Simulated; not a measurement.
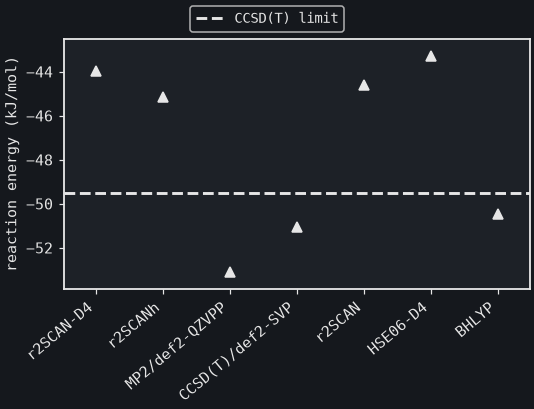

Electronic reaction energy of CH₆BPSi (PB1C[SiH2]1) + HBr (Br) → CH₄BBrSi (BrB1C[SiH2]1) + PH₃ (P) (SMILES in brackets) at several levels (functionals in def2-TZVPP unless a basis is named), isolated molecules at PBE0-D4 triple-zeta geometries, minima by their frequencies, no zero-point or thermal terms. The line is frozen-core CCSD(T) at the basis limit (MP2 extrapolated from triple and quadruple zeta, plus CCSD(T) less MP2 in a smaller set). No dispersion term is added to r2SCANh, r2SCAN and BHLYP. The distance of MP2/def2-QZVPP and CCSD(T)/def2-SVP to the limit includes basis error.

Question: What do zero-point energy and temperature add?

Answer: Zero-point change 2.3 kJ/mol; at 298.15 K and 1 bar the CCSD(T) limit plus thermal terms gives an enthalpy of reaction of −48.1 and a free energy of −49.8 kJ/mol (harmonic PBE0-D4 modes, ideal gas).

Question: What range do the values span, the line included?

Answer: From −53.1 kJ/mol (MP2/def2-QZVPP) to −43.3 kJ/mol (HSE06-D4).

Note: no scalar relativity up to krypton; outer-core shells are correlated without core-valence functions, which makes the correlated values less sure.
